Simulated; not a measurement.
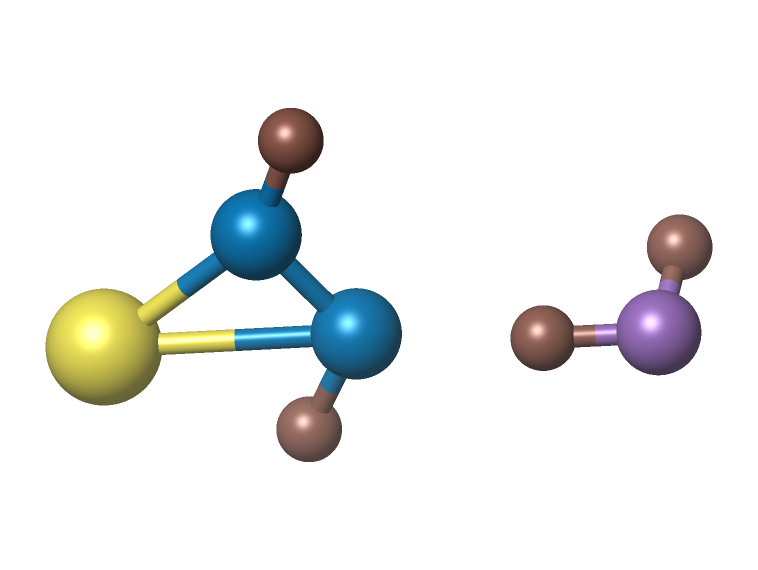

Ball-and-stick drawing of a structure. Colours: oxygen purple, carbon blue, aluminium yellow, hydrogen brown.

Charge −1, singlet. The computed structure is the end point of a PBE-D4/def2-SVPD optimisation. No frequency run is at hand to confirm it as a minimum.

Identify the structure.

It has 8 atoms: 2 carbon, 4 hydrogen, 1 aluminium and 1 oxygen (C₂H₄AlO⁻). Judged by distances it falls into 2 fragments: H2O, C2H2Al. This geometry has C1 symmetry. Coordination, clear cases only: 1 O bent.

The run behind this (8 atoms in its input) needed 69 s of wall time on 2 threads of Arm Neoverse V2. The host was shared, so the time is rough. The program was a development build.
